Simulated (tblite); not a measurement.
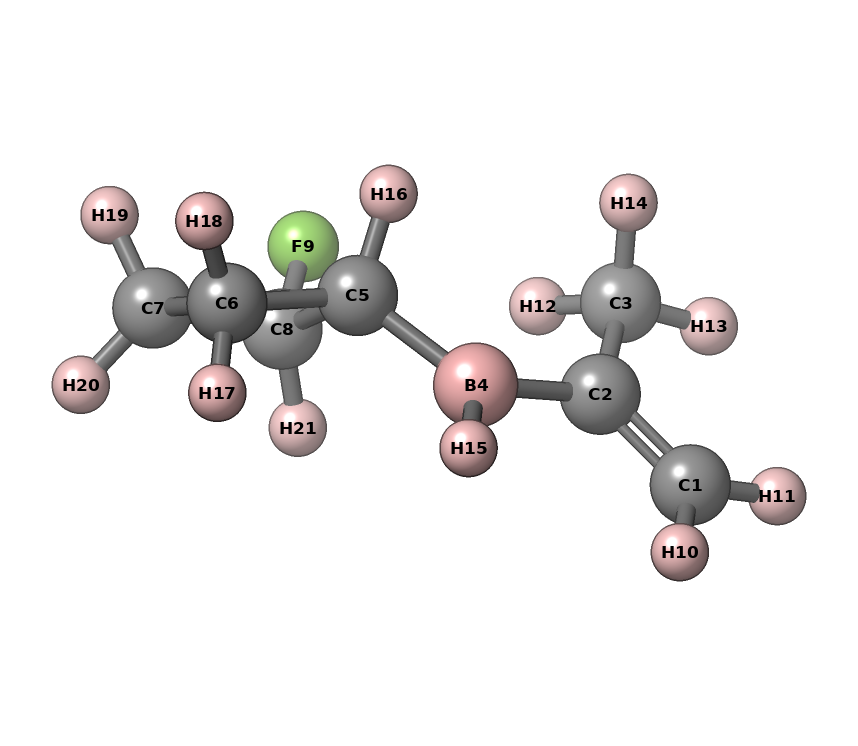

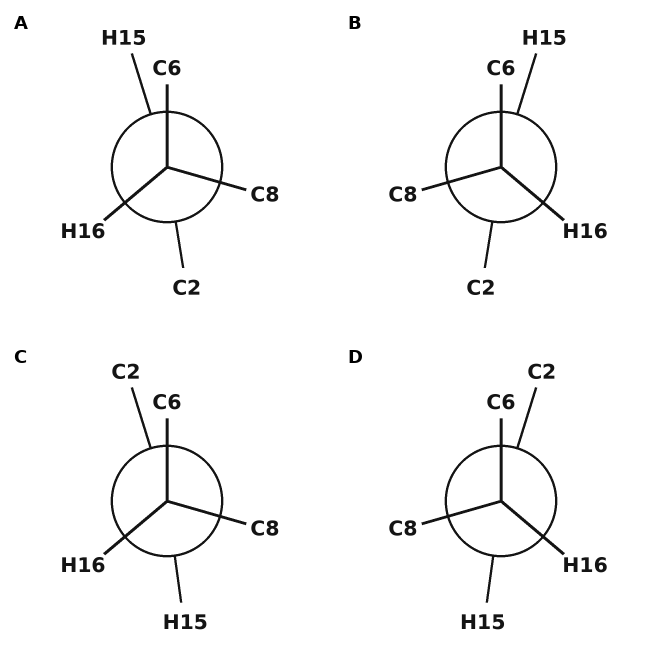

Distant atoms are faded towards the background colour. Bonds that would overlap in a projection are set slightly apart. The computed structure is the end point of a GFN2-xTB optimisation. A GFN2-xTB frequency run at this geometry shows a minimum.

**Which Newman projection shows the view along C5–B4, with C5 in front?**

A. The torsion angle C6–C5–B4–C2 is 171°, antiperiplanar (anti).

Cost: the GFN2-xTB harmonic vibrations run behind this (21 atoms in its input) took 1.3 s (wall time) on one thread of Arm Neoverse N1, with a peak memory of 0.18 GiB. The host was shared with other jobs, which can slow a run.
